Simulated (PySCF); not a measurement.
| atom | x (Å) | y (Å) | z (Å) |
| --- | --- | --- | --- |
| C | -1.0222 | -1.6818 | 0.1511 |
| C | 0.3118 | -1.0457 | 0.0526 |
| C | 0.5452 | 0.2694 | -0.0322 |
| Si | -0.7933 | 1.6243 | -0.0816 |
| C | 1.8845 | 0.7909 | -0.1922 |
| O | 2.1993 | 1.8344 | -0.6712 |
| Cl | 3.1856 | -0.2603 | 0.4512 |
| H | -1.8206 | -0.9486 | 0.2112 |
| H | -1.1872 | -2.3199 | -0.7174 |
| H | -1.0534 | -2.3251 | 1.0305 |
| H | 1.1463 | -1.7386 | 0.0232 |
| H | -0.1752 | 2.9403 | -0.0486 |
| H | -1.6399 | 1.4342 | 1.1019 |
| H | -1.5815 | 1.4260 | -1.3008 |

Geometry: GFN2-xTB.

Method: PySCF, PBE0/pcSseg-1, SCF density, gas phase, non-relativistic.

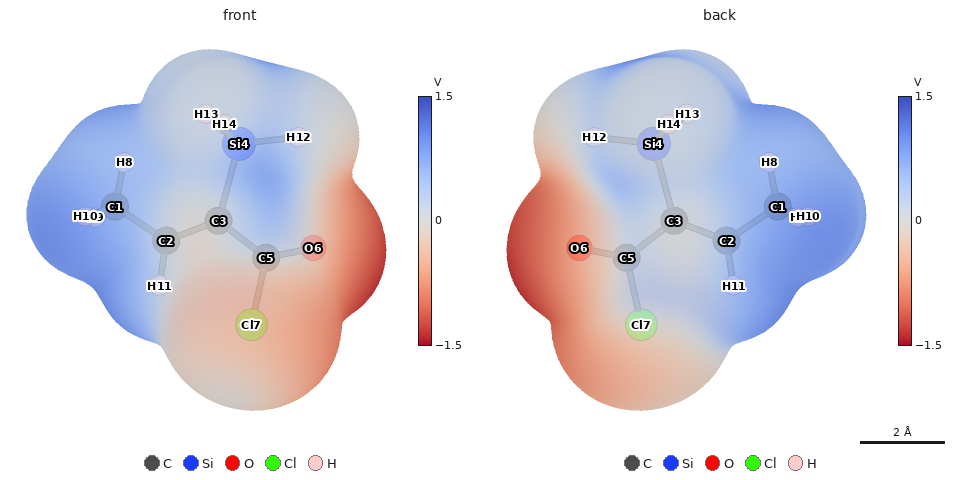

C₄H₇ClOSi. The electrostatic potential painted on the density surface at 0.001 e/bohr³, seen from the front and from behind; the colour scale runs from red (negative) to blue (positive).

> Where is the surface potential most negative and most positive?

The most negative region (about −1.4 V) lies over O6, the most positive (about +1.0 V) over the C, H and Si atoms. O6 is a likely acceptor of a hydrogen bond.

Time and hardware: the PBE0/pcSseg-1 NMR shielding run behind this (14 atoms in its input) needed 19 s of wall time on one thread of AMD EPYC 9R45, with a peak memory of 0.75 GiB. The host was shared with other jobs, which can slow a run.
